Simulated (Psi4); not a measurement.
# triplet SnNH2F: levels of theory compared

We compute a comparison of 3 runs (U-r2SCAN/def2-SVP, UBHLYP/def2-SVP, UM06-L/def2-SVP) of triplet SnNH2F. 

The calculation is run with Psi4 1.11.

## Step 1: The molecule

SnNH2F: 5 atoms, total charge 0, spin state triplet. As SMILES of the parent species, `[NH2][Sn][F]`. The shape is that of a PBE0-D4/def2-TZVP optimisation. This is one conformer, not always the lowest. That shape belongs to the parent species and isn't relaxed for this state.

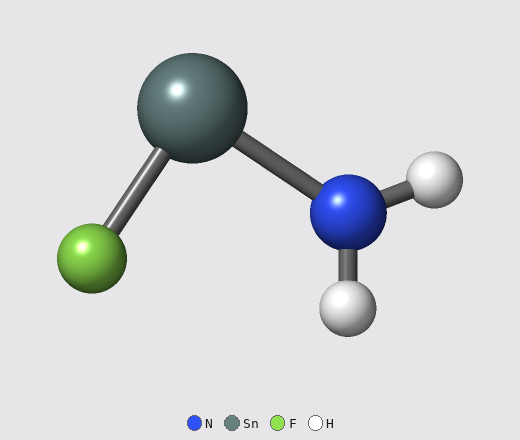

Viewed from a chosen angle; nitrogen blue, tin teal, fluorine green, hydrogen white.

## Step 2: A single-point energy at U-r2SCAN/def2-SVP (core potential) (run 1)

fh2nsn.xyz reads:

```xyz
5
FH2NSn
N     -0.302900     0.495500    -0.393300
Sn     0.338900    -0.053700     1.423200
F      0.966900    -1.775900     0.754300
H     -0.746800     1.369300    -0.629100
H     -0.206200    -0.108900    -1.196600
```

run.py reads:

```python
import numpy as np
from ase.calculators.psi4 import Psi4
from ase.io import read

a = read('fh2nsn.xyz')
calc = Psi4(atoms=a, method='r2scan', basis='def2-SVP', memory='1600MB', num_threads=1, charge=0, multiplicity=3, label='calc', reference='uks')
calc.psi4.set_options({'puream': True, 'e_convergence': 1e-09, 'd_convergence': 1e-08, 'scf_type': 'pk', 'dft_radial_points': 99, 'dft_spherical_points': 590, 'maxiter': 200})
a.calc = calc

print(f'energy: {a.get_potential_energy():.6f} eV')
```

On the command line:

```
$ python run.py
```

calc.dat:

```text
[...]
    !!!  WARNING: ECP capability is in beta. Please check occupations closely.  !!!
[...]
  Running in c1 symmetry.
[...]
  Nuclear repulsion =  125.308124882580273
[...]
  Multiplicity = 3
[...]
  Nalpha       = 21
  Nbeta        = 19
[...]
    Number of basis functions: 64
[...]
   @UKS iter   1:  -369.51148009824874   -1.18142e+00   1.46340e-02 DIIS/ADIIS
[...]
   @UKS iter  20:  -369.90194745565725   -1.81899e-12   1.42722e-09 DIIS
[...]
   @S^2 Observed:                2.006788706E+00
[...]
  @UKS Final Energy:  -369.90194745565725
   => Energetics <=
    Nuclear Repulsion Energy =            125.3081248825802732
    One-Electron Energy =                -841.4981725628692857
    Two-Electron Energy =                 382.5209166442473361
    DFT Exchange-Correlation Energy =     -36.2328164196155669
    Empirical Dispersion Energy =           0.0000000000000000
    VV10 Nonlocal Energy =                  0.0000000000000000
    Total Energy =                       -369.9019474556572504
[...]
 Multipole Moments:
 ------------------------------------------------------------------------------------
     Multipole            Electronic (a.u.)      Nuclear  (a.u.)        Total (a.u.)
 ------------------------------------------------------------------------------------
 L = 1.  Multiply by 2.5417464519 to convert [e a0] to [Debye]
 Dipole X            :          1.0943288           -1.5252481           -0.4309193
 Dipole Y            :          9.0519546           -7.9012868            1.1506678
 Dipole Z            :         23.0742525          -23.3249492           -0.2506968
 Magnitude           :                                                    1.2540242
[...]
```

The script printed:

```text
energy: -10065.544683 eV
```

Run time: 84 s. Hardware: 1 thread of Intel Xeon Platinum 8259CL at 2.50GHz (Skylake/Cascade Lake), shared host; peak memory 0.81 GiB.

## Step 3: Energy and forces at UBHLYP/def2-SVP (core potential) (run 2)

job.json reads:

```json
{
 "schema_name": "qcschema_input",
 "schema_version": 1,
 "molecule": {
  "schema_name": "qcschema_molecule",
  "schema_version": 2,
  "symbols": ["N", "Sn", "F", "H", "H"],
  "geometry": [-0.57239804, 0.93635929, -0.74322928, 0.64042818, -0.10147829, 2.68945822, 1.82717619, -3.35596462, 1.42542042, -1.41124747, 2.58760198, -1.18882671, -0.38966153, -0.20579117, -2.26124628],
  "molecular_charge": 0,
  "molecular_multiplicity": 3,
  "fix_symmetry": "c1"
 },
 "driver": "gradient",
 "model": {
  "method": "bhhlyp",
  "basis": "def2-SVP"
 },
 "keywords": {
  "reference": "uks",
  "puream": true,
  "e_convergence": 1e-09,
  "d_convergence": 1e-08,
  "scf_type": "pk",
  "dft_radial_points": 99,
  "dft_spherical_points": 590,
  "maxiter": 200,
  "scf_properties": ["LOWDIN_CHARGES", "MAYER_INDICES", "DIPOLE"]
 }
}
```

On the command line:

```
$ psi4 --qcschema job.json -n 1 --memory 1600MB
```

stdout:

```text
[...]
    !!!  WARNING: ECP capability is in beta. Please check occupations closely.  !!!
[...]
  Running in c1 symmetry.
[...]
  Nuclear repulsion =  125.308125082979871
[...]
  Multiplicity = 3
[...]
  Nalpha       = 21
  Nbeta        = 19
[...]
    Number of basis functions: 64
[...]
   @UKS iter   1:  -369.45493135207641   -1.60157e+00   1.26397e-02 DIIS/ADIIS
[...]
   @UKS iter  20:  -369.74703145642309   -6.19593e-12   4.89340e-09 DIIS
[...]
   @S^2 Observed:                2.007291216E+00
[...]
  @UKS Final Energy:  -369.74703145642309
   => Energetics <=
    Nuclear Repulsion Energy =            125.3081250829798705
    One-Electron Energy =                -841.4918030872877353
    Two-Electron Energy =                 365.2734787538938122
    DFT Exchange-Correlation Energy =     -18.8368322060089959
    Empirical Dispersion Energy =           0.0000000000000000
    VV10 Nonlocal Energy =                  0.0000000000000000
    Total Energy =                       -369.7470314564230875
[...]
  -Total Gradient:
     Atom            X                  Y                   Z
    ------   -----------------  -----------------  -----------------
       1        0.012831717437    -0.020378933734     0.017053636564
       2       -0.003952530184     0.011958025527     0.006471136296
       3       -0.002709697043     0.001352667054    -0.009648183096
       4       -0.001796315235     0.001326279939    -0.005556972464
       5       -0.004389299410     0.005734204447    -0.008409720604
[...]
```

The result, in JSON:

```text
{
 "driver": "gradient",
 "model": {
  "method": "bhhlyp",
  "basis": "def2-SVP"
 },
 "success": true,
 "return_result": [0.01283171743715663, -0.020378933733613925, 0.01705363656415529, -0.003952530184358255, 0.011958025527051178, 0.006471136295509716, -0.002709697043428206, 0.0013526670543909936, -0.009648183096147012, -0.0017963152352941936, 0.001326279938878655, -0.005556972464017686, -0.0043892994096391726, 0.0057342044469065045, -0.008409720604299092],
 "properties": {
  "calcinfo_nbasis": 64,
  "calcinfo_nmo": 64,
  "calcinfo_nalpha": 21,
  "calcinfo_nbeta": 19,
  "calcinfo_natom": 5,
  "nuclear_repulsion_energy": 125.30812508297987,
  "return_energy": -369.7470314564231,
  "return_gradient": [0.01283171743715663, -0.020378933733613925, 0.01705363656415529, -0.003952530184358255, 0.011958025527051178, 0.006471136295509716, -0.002709697043428206, 0.0013526670543909936, -0.009648183096147012, -0.0017963152352941936, 0.001326279938878655, -0.005556972464017686, -0.0043892994096391726, 0.0057342044469065045, -0.008409720604299092],
  "scf_one_electron_energy": -841.4918030872877,
  "scf_two_electron_energy": 365.2734787538938,
  "scf_xc_energy": -18.836832206008996,
  "scf_dipole_moment": [-0.4517169328064994, 1.1659498386610663, 0.33039007951191124],
  "scf_total_energy": -369.7470314564231,
  "scf_total_gradient": [0.01283171743715663, -0.020378933733613925, 0.01705363656415529, -0.003952530184358255, 0.011958025527051178, 0.006471136295509716, -0.002709697043428206, 0.0013526670543909936, -0.009648183096147012, -0.0017963152352941936, 0.001326279938878655, -0.005556972464017686, -0.0043892994096391726, 0.0057342044469065045, -0.008409720604299092],
  "scf_iterations": 20
 }
}
```

It took 25 s on 1 thread of Intel Xeon Platinum 8259CL at 2.50GHz (Skylake/Cascade Lake), shared host; peak memory 0.68 GiB.

## Step 4: Energy and gradient at UM06-L/def2-SVP (core potential) (run 3)

input.in reads:

```
memory 1600 MB

molecule system {
  0 3
  N     -0.57239804     0.93635929    -0.74322928
  Sn     0.64042818    -0.10147829     2.68945822
  F      1.82717619    -3.35596462     1.42542042
  H     -1.41124747     2.58760198    -1.18882671
  H     -0.38966153    -0.20579117    -2.26124628
  units bohr
  symmetry c1
}

set basis def2-SVP
set reference uks
set puream true
set e_convergence 1e-09
set d_convergence 1e-08
set scf_type pk
set dft_radial_points 99
set dft_spherical_points 590
set maxiter 200

e, wfn = gradient('m06-l', return_wfn=True)
oeprop(wfn, 'LOWDIN_CHARGES', 'DIPOLE', 'MULLIKEN_CHARGES')
```

On the command line:

```
$ psi4 -i input.in -o input.out -n 1
```

input.out:

```text
[...]
    !!!  WARNING: ECP capability is in beta. Please check occupations closely.  !!!
[...]
  Running in c1 symmetry.
[...]
  Nuclear repulsion =  125.308125082979871
[...]
  Multiplicity = 3
[...]
  Nalpha       = 21
  Nbeta        = 19
[...]
    Number of basis functions: 64
[...]
   @UKS iter   1:  -369.61553226612364   -1.17015e+00   1.49126e-02 ADIIS/DIIS
[...]
   @UKS iter  45:  -370.02833494785256   -8.52651e-13   5.46095e-09 DIIS
[...]
   @S^2 Observed:                2.004810677E+00
[...]
  @UKS Final Energy:  -370.02833494785256
   => Energetics <=
    Nuclear Repulsion Energy =            125.3081250829798705
    One-Electron Energy =                -841.4727463976385025
    Two-Electron Energy =                 382.5155842524820287
    DFT Exchange-Correlation Energy =     -36.3792978856758964
    Empirical Dispersion Energy =           0.0000000000000000
    VV10 Nonlocal Energy =                  0.0000000000000000
    Total Energy =                       -370.0283349478525565
[...]
  -Total Gradient:
     Atom            X                  Y                   Z
    ------   -----------------  -----------------  -----------------
       1        0.038681733338    -0.008103185028     0.035043733784
       2       -0.018253388300    -0.002191836176    -0.046407966704
       3       -0.003811334300     0.016888432553     0.003017766799
       4       -0.003313456812    -0.007866842102     0.002361134304
       5       -0.013358250986     0.001100438378     0.005387918630
[...]
```

Run time: 2.3 min. Hardware: 1 thread of Intel Xeon Platinum 8259CL at 2.50GHz (Skylake/Cascade Lake), shared host; peak memory 0.8 GiB.

## Step 5: All runs side by side

```tsv
run	level	task	energy (Eh)	dipole moment (D)	HOMO energy (eV)	⟨S²⟩	wall time
1	U-r2SCAN/def2-SVP (core potential)	energy	-369.901947	3.19	-3.28	2.007	84 s
2	UBHLYP/def2-SVP (core potential)	gradient	-369.747031	3.29	-4.98	2.007	25 s
3	UM06-L/def2-SVP (core potential)	gradient	-370.028335	3.48	-2.88	2.005	2.3 min
```

## Step 6: Outcome

| quantity | value |
| --- | --- |
| run 3: total energy | -370.02833 Eh |
| run 3: dipole moment | 3.48 D |
| run 3: HOMO energy (highest over α and β) | -2.88 eV |
| run 3: ⟨S²⟩ | 2.005 |
| run 3: largest force on an atom | 2.716 eV/Å |

In words: The dipole moment runs from 3.19 D (U-r2SCAN/def2-SVP) to 3.48 D (UM06-L/def2-SVP). Totals of different functionals can't be ranked against each other. All runs together took 4.1 min, the longest 2.3 min.
